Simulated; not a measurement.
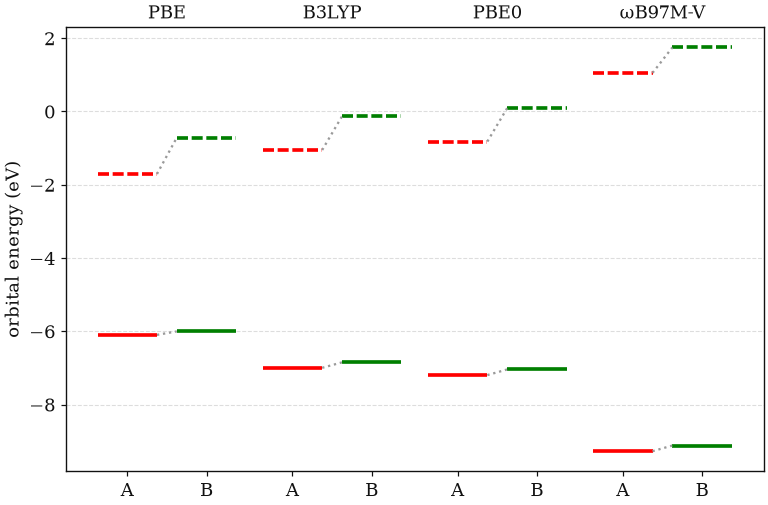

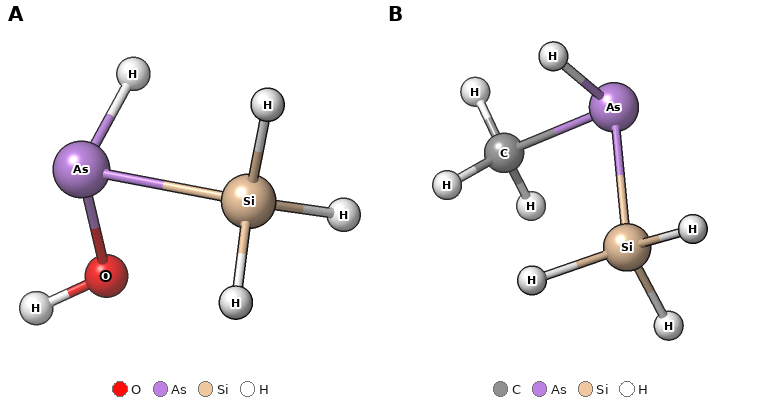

One change: A, SiAsH₅O (SMILES O[AsH][SiH3]), becomes B, CH₇AsSi (SMILES C[AsH][SiH3]). OH on As is replaced by CH₃. HOMO (solid) and LUMO (dashed) computed in def2-TZVPP at PBE0-D4/def2-TZVP geometries, both minima by their frequencies, gas phase. Empty levels above zero depend strongly on the basis.

**What does the change do to HOMO and LUMO?**

PBE: the HOMO rises by 0.09 eV, the LUMO rises by 0.99 eV, and the separation goes from 4.39 to 5.29 eV. B3LYP: the HOMO rises by 0.15 eV, the LUMO rises by 0.92 eV, and the separation goes from 5.95 to 6.72 eV. PBE0: the HOMO rises by 0.15 eV, the LUMO rises by 0.91 eV, and the separation goes from 6.38 to 7.13 eV. ωB97M-V: the HOMO rises by 0.15 eV, the LUMO rises by 0.70 eV, and the separation goes from 10.33 to 10.87 eV.

**Do the functionals agree on the effect?**

They agree on the direction for both levels; the HOMO shift lies between 0.09 and 0.15 eV and the LUMO shift between 0.70 and 0.99 eV, while the separations themselves differ by up to 5.9 eV between functionals.
